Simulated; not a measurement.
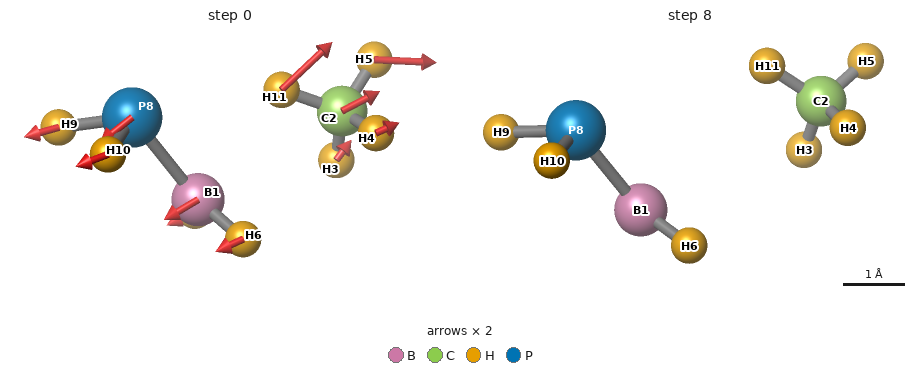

The structure of CH$_{8}$BP before (left) and after (right) a relaxation, at one scale. The red arrows give the displacements, magnified 2 times.

A ball-and-stick model, seen at a tilt.

The run was meant to prepare an end point of a later path (reaction) calculation, from a guessed geometry; whether the relaxed structure still is that end point isn't judged here.

The calculation used RKS r2SCAN-D4/def2-SVP. (no spin polarisation; force threshold 0.03 eV/Å; at most 50 steps)

### Summarise the run.

The atom that moves furthest after the best rigid fit is an H atom (0.59 Å). By element the largest moves are H 0.59 Å, C 0.36 Å, P 0.34 Å, B 0.34 Å. Some distances before and after: B–P 1.901 → 1.857 Å, C–H 1.106 → 1.099 Å. Bond angles that change, for instance: B–P–H 101.4° → 106.3°, B–P–H 101.8° → 106.3°, H–P–H 98.6° → 100.9°. After 7 accepted moves (8 points after the start) the energy has fallen by 12.3 kJ/mol. Largest force component: 0.38 eV/Å at the start, 0.017 eV/Å at the end. The line search rejected the trial step at point 2 of the run, counted from 0.

Limits of the set-up: the start holds two separate molecules, 2.3 Å apart at their closest, whose relative position is a soft coordinate.

The r2SCAN-D4/def2-SVP relaxation behind this (11 atoms in its input) took 22 s on 2 threads of Arm Neoverse V1, with a peak memory of 0.14 GiB. Command: `dft run input.yaml --threads 2 --pin off --max-ram 3072MiB --backend cpu --events-out ev --progress --plain --runs-dir out`. The host was shared, so the time is rough. The program was a development build.
